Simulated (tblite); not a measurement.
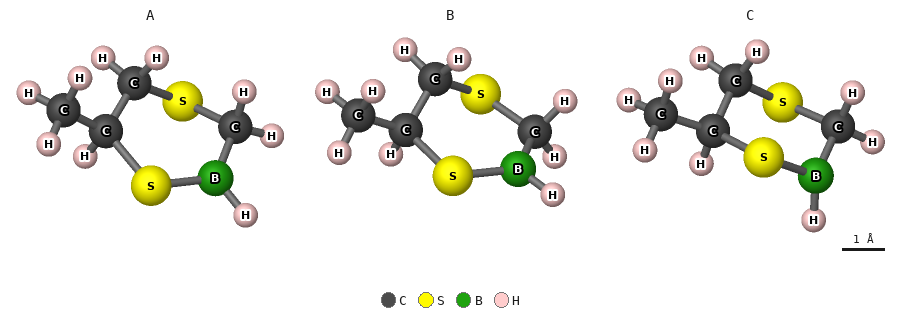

3 geometries from one relaxation of C4H9BS2, in shuffled order. Style: ball-and-stick. Shown at a tilt.

The calculation used GFN2-xTB geometry optimisation, gas phase (tblite). 

**Put them in the order of the run, from the start to the converged end.**

C, A, B. They are steps 0, 29, 110, at +0.860 eV, +0.173 eV relative to the last. Over 110 geometry steps the energy falls by 0.860 eV. An H atom moves most after the best rigid fit: 1.62 Å. By element the largest moves are H 1.62 Å, S 0.67 Å, B 0.25 Å, C 0.24 Å. Near-neighbour distances that change, for instance: B–S 1.886 → 1.750 Å, C–S 1.849 → 1.819 Å, C–C 1.543 → 1.516 Å, C–H 1.117 → 1.092 Å. Among the angles between lasting bonds that change: C–S–B 94.3° → 106.8°, C–B–S 116.4° → 127.6°, S–C–B 108.9° → 118.8°. Among other motions, torsion angles change about C–S by about 30°, C–S by about 25°.

The GFN2-xTB geometry optimisation behind this (16 atoms in its input) needed 1.3 s of wall time on one thread of Arm Neoverse N1, with a peak memory of 0.18 GiB. The host was shared with other jobs, which can slow a run.
